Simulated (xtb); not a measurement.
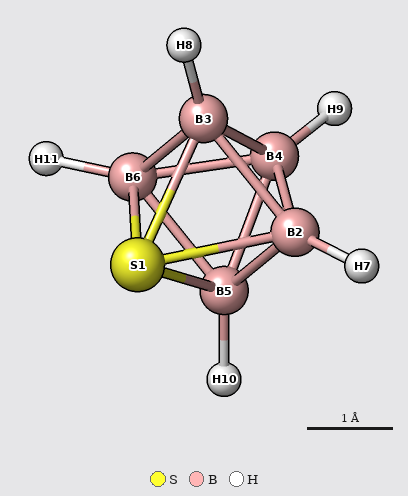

The structure (ball-and-stick view, seen at a tilt; atoms are numbered from 1 in the order of the input). Bond lengths as drawn: B–B 1.70 to 1.73 Å, B–H 1.17 Å and B–S 1.92 Å.

# Energy and gradient calculation of B$_{5}$H$_{5}$S

B$_{5}$H$_{5}$S (closo-1-SB5 (no H on S)), computed with GFN0-xTB (xtb 6.7.1).

The geometry comes from this level: GFN2-xTB.

Input (coord)
```
$coord angs
     0.4322400     1.2880300    -0.8417300  S
    -1.1038700     0.5372400     0.0342800  B
     0.3440500     0.6672300     0.9719400  B
    -0.2861600    -0.8561800     0.5634500  B
    -0.2813200    -0.4774900    -1.0958100  B
     1.1659100    -0.3516300    -0.1612000  B
    -2.1232000     1.1103800     0.0268500  H
     0.6914300     1.3600900     1.8467900  H
    -0.6025800    -1.7993600     1.1803000  H
    -0.5253200    -0.8623600    -2.1723900  H
     2.2888400    -0.6159500    -0.3524700  H
$end
```

Command:
```bash
xtb coord --grad --gfn 0 -u 0 --json --parallel 1 > xtb.out 2> xtb.err
```

Log
```
* xtb version 6.7.1
   ID    Z sym.   atoms
    1   16 S      1
    2    5 B      2-6
    3    1 H      7-11

           -------------------------------------------------
          |                Calculation Setup                |
           -------------------------------------------------

          program call               : xtb coord --grad --gfn 0 -u 0 --json --parallel 1
          coordinate file            : coord
          omp threads                :                     1

           -------------------------------------------------
          |                 G F N 0 - x T B                 |
           -------------------------------------------------

      * Hamiltonian:
        H0-scaling (s, p, d)           2.000000    2.486800    2.270000
        zeta-weighting                 1.000000
      * Dispersion:
        s8                             2.850000
        a1                             0.800000
        a2                             4.600000
        s9                             0.000000
      * Repulsion:
        kExp                           1.500000
        rExp                           1.000000
      * Coulomb:
        alpha                          0.000000
        third order                    atomic
        anisotropic                    false
      * Polar bond correction:
        rad-shift                      0.053700
        strength                      -0.012900
        en-exp                         3.484700
        en-scale                       0.509700

          ...................................................
          :                      SETUP                      :
          :.................................................:
          :  # basis functions                  40          :
          :  # atomic orbitals                  39          :
          :  # shells                           23          :
          :  # electrons                        26          :
          :  electronic temp.          300.0000000     K    :
          :  accuracy                    1.0000000          :
          :  -> integral cutoff          0.2500000E+02      :
          :  -> integral neglect         0.1000000E-07      :
          ...................................................
  Checking positiv definite overlap ...  done.

         #    Occupation            Energy/Eh            Energy/eV
      -------------------------------------------------------------
         1        2.0000           -0.7394784             -20.1222
       ...           ...                  ...                  ...
         7        2.0000           -0.4914951             -13.3743
         8        2.0000           -0.4460621             -12.1380
         9        2.0000           -0.4460119             -12.1366
        10        2.0000           -0.4118427             -11.2068
        11        2.0000           -0.3893042             -10.5935
        12        2.0000           -0.3892349             -10.5916
        13        2.0000           -0.3582733              -9.7491 (HOMO)
        14                         -0.2190592              -5.9609 (LUMO)
        15                         -0.2188639              -5.9556
        16                         -0.1826968              -4.9714
        17                         -0.1254127              -3.4127
        18                         -0.1118610              -3.0439
       ...                                ...                  ...
        39                          0.5586562              15.2018
      -------------------------------------------------------------
                  HL-Gap            0.1392140 Eh            3.7882 eV
             Fermi-level            0.0000000 Eh            0.0000 eV

 EHT (total)                   0 d,  0 h,  0 min,  0.007 sec
 EHT setup                      ...        0 min,  0.000 sec (  2.134%)
 Coordination number            ...        0 min,  0.000 sec (  0.812%)
 EEQ model density              ...        0 min,  0.000 sec (  1.147%)
 D4 Dispersion                  ...        0 min,  0.000 sec (  3.198%)
 Integral evaluation            ...        0 min,  0.002 sec ( 30.985%)
 Cholesky factorization         ...        0 min,  0.000 sec (  1.119%)
 Zeroth order Hamiltonian       ...        0 min,  0.001 sec ( 10.771%)
 Gradient calculation           ...        0 min,  0.003 sec ( 47.083%)

         :::::::::::::::::::::::::::::::::::::::::::::::::::::
         ::                     SUMMARY                     ::
         :::::::::::::::::::::::::::::::::::::::::::::::::::::
         :: total energy             -12.331985192582 Eh    ::
         :: gradient norm              0.026018263748 Eh/a0 ::
         :: HOMO-LUMO gap              3.788206844610 eV    ::
         ::.................................................::
         :: H0 energy                -12.453657523683 Eh    ::
         :: repulsion energy           0.167271702912 Eh    ::
         :: electrostat energy        -0.042279101105 Eh    ::
         :: -> Gsolv                   0.000000000000 Eh    ::
         ::    -> Gsasa                0.000000000000 Eh    ::
         ::    -> Gshift               0.000000000000 Eh    ::
         :: dispersion energy         -0.003320270706 Eh    ::
         :: short-range corr.          0.000000000000 Eh    ::
         :: add. restraining           0.000000000000 Eh    ::
         :: total charge              -0.000000000000 e     ::
         :::::::::::::::::::::::::::::::::::::::::::::::::::::

           -------------------------------------------------
          |                Property Printout                |
           -------------------------------------------------

    * Orbital Energies and Occupations

         #    Occupation            Energy/Eh            Energy/eV
      -------------------------------------------------------------
         1        2.0000           -0.7394784             -20.1222
         2        2.0000           -0.5146894             -14.0054
         3        2.0000           -0.5146358             -14.0040
         4        2.0000           -0.5113666             -13.9150
         5        2.0000           -0.5072506             -13.8030
         6        2.0000           -0.5071838             -13.8012
         7        2.0000           -0.4914951             -13.3743
         8        2.0000           -0.4460621             -12.1380
         9        2.0000           -0.4460119             -12.1366
        10        2.0000           -0.4118427             -11.2068
        11        2.0000           -0.3893042             -10.5935
        12        2.0000           -0.3892349             -10.5916
        13        2.0000           -0.3582733              -9.7491 (HOMO)
        14                         -0.2190592              -5.9609 (LUMO)
        15                         -0.2188639              -5.9556
        16                         -0.1826968              -4.9714
        17                         -0.1254127              -3.4127
        18                         -0.1118610              -3.0439
        19                         -0.1069653              -2.9107
        20                         -0.1068466              -2.9074
        21                         -0.0937680              -2.5516
        22                         -0.0805269              -2.1912
        23                         -0.0803736              -2.1871
        24                         -0.0662887              -1.8038
       ...                                ...                  ...
        39                          0.5586562              15.2018
      -------------------------------------------------------------
                  HL-Gap            0.1392140 Eh            3.7882 eV
             Fermi-level            0.0000000 Eh            0.0000 eV

     #   Z          covCN         q      C6AA      α(0)
     1  16 S        3.644     0.262   128.455    19.109
     2   5 B        4.664    -0.175    38.650     9.916
     3   5 B        4.663    -0.175    38.660     9.917
     4   5 B        4.829    -0.110    36.621     9.652
     5   5 B        4.665    -0.175    38.651     9.916
     6   5 B        4.663    -0.175    38.651     9.916
     7   1 H        0.939     0.106     1.726     2.054
     8   1 H        0.939     0.106     1.725     2.054
     9   1 H        0.939     0.121     1.603     1.979
    10   1 H        0.939     0.107     1.725     2.053
    11   1 H        0.939     0.106     1.726     2.054

 Mol. C6AA /au·bohr⁶  :       2377.922617
 Mol. C8AA /au·bohr⁸  :      88277.536493
 Mol. α(0) /au        :         78.619605

Wiberg/Mayer (AO) data.
largest (>0.10) Wiberg bond orders for each atom

 ---------------------------------------------------------------------------
     #   Z sym  total        # sym  WBO       # sym  WBO       # sym  WBO
 ---------------------------------------------------------------------------
     1  16 S    2.543 --     3 B    0.623     6 B    0.620     2 B    0.620
                             5 B    0.619
     2   5 B    3.382 --     7 H    0.864     4 B    0.683     1 S    0.620
                             5 B    0.560     3 B    0.556
     3   5 B    3.382 --     8 H    0.864     4 B    0.686     1 S    0.623
                             2 B    0.556     6 B    0.555
     4   5 B    3.663 --     9 H    0.877     3 B    0.686     6 B    0.684
                             2 B    0.683     5 B    0.680
     5   5 B    3.383 --    10 H    0.864     4 B    0.680     1 S    0.619
                             2 B    0.560     6 B    0.560
     6   5 B    3.382 --    11 H    0.864     4 B    0.684     1 S    0.620
                             5 B    0.560     3 B    0.555
     7   1 H    0.870 --     2 B    0.864
     8   1 H    0.870 --     3 B    0.864
     9   1 H    0.881 --     4 B    0.877
    10   1 H    0.870 --     5 B    0.864
    11   1 H    0.870 --     6 B    0.864
 ---------------------------------------------------------------------------

Topologies differ in total number of bonds
Writing topology from bond orders to xtbtopo.mol

 dipole moment from electron density (au)
     X       Y       Z
   0.0931   0.2732  -0.1756  total (Debye):    0.859

           -------------------------------------------------
          | TOTAL ENERGY              -12.331985192582 Eh   |
          | GRADIENT NORM               0.026018263748 Eh/α |
          | HOMO-LUMO GAP               3.788206844610 eV   |
           -------------------------------------------------

------------------------------------------------------------------------
------------------------------------------------------------------------
 total:
 *  cpu-time:     0 d,  0 h,  0 min,  0.028 sec
 * ratio c/w:     0.999 speedup
 SCF:
 *  cpu-time:     0 d,  0 h,  0 min,  0.007 sec
 * ratio c/w:     0.998 speedup
```

Standard error
```
normal termination of xtb
```

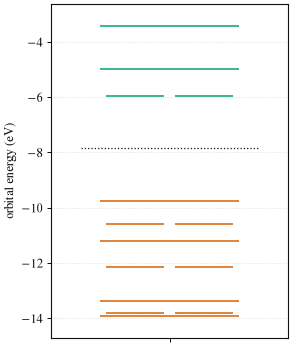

Orbital energies near the frontier; the dotted line parts filled from empty levels, and levels within 0.02 eV of each other stand side by side. Highest filled −9.75 eV, lowest empty −5.96 eV, 3.79 eV apart.

Results in brief

- outcome: converged
- electrons treated: 26
- total energy: −12.331985 hartree
- dispersion energy: −0.003320 hartree
- basis functions: 40
- largest force: 0.713 eV/Å
- HOMO: −9.75 eV
- LUMO: −5.96 eV
- dipole moment: 0.86 D
- hardware: 1 thread of Intel Xeon @ 2.50GHz (Skylake/Cascade Lake), 176 GiB of memory available, shared host
- peak memory: 0.069 GiB
